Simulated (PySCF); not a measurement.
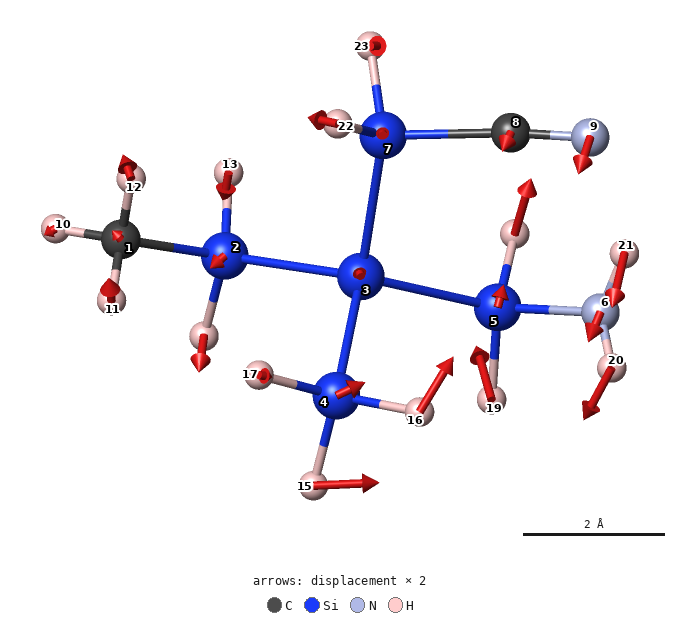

This is a relaxation of C₂H₁₄N₂Si₅. The starting structure is drawn; red arrows show the displacements, magnified 2 times. The two geometries are superimposed by the best rigid fit.

A ball-and-stick model, seen at a tilt.

The start comes from GFN2-xTB.

Method: PBE0-D3(BJ)/def2-SVP geometry optimisation, gas phase (PySCF 2.14.0, density-fitted response routines). 

**Which element moves most?**

Hydrogen: up to 0.54 Å, against 0.33 Å for nitrogen.

**Describe the change and its energy.**

After 13 geometry steps the energy has fallen by 24.3 kJ/mol. An H atom moves most after the best rigid fit: 0.54 Å. By element the largest moves are H 0.54 Å, N 0.33 Å, Si 0.23 Å, C 0.17 Å. Near-neighbour distances that change, for instance: H–Si 1.465 → 1.494 Å, Si–Si 2.360 → 2.338 Å, C–Si 1.900 → 1.884 Å, C–H 1.086 → 1.100 Å. Bond angles that change, for instance: Si–Si–H 113.5° → 108.0°, N–Si–H 104.5° → 109.6°, Si–Si–Si 113.9° → 118.8°.

Run time: the PBE0-D3(BJ)/def2-SVP geometry optimisation behind this (23 atoms in its input) took 6.2 min (wall time) on one thread of Intel Xeon 6975P-C, with a peak memory of 0.97 GiB. The host was shared, so the time is rough.
